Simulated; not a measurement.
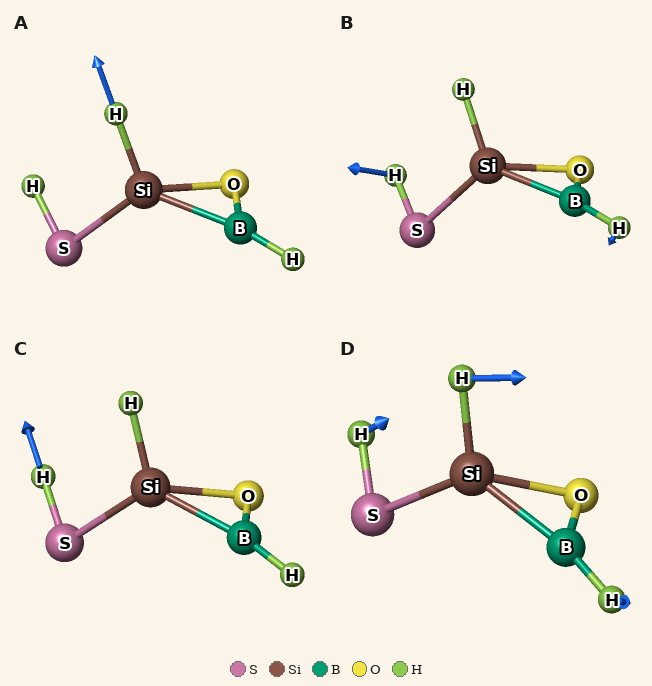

4 normal modes of one molecule or complex, as arrows. Harmonic vibrations computed with RKS PBE0-D4/def2-TZVP at a stationary point of the same level.

> Match the panels to the wavenumbers 230 cm⁻¹, 833 cm⁻¹, 2253 cm⁻¹, 2703 cm⁻¹.

A: 2253 cm⁻¹, Si–H stretching
B: 230 cm⁻¹
C: 2703 cm⁻¹, S–H stretching
D: 833 cm⁻¹, angle bending

The PBE0-D4/def2-TZVP vibrational analysis behind this (7 atoms in its input) took 91 s (wall time) on 2 threads of Intel Xeon Platinum 8488C. The host was shared with other jobs. The program was a development build.
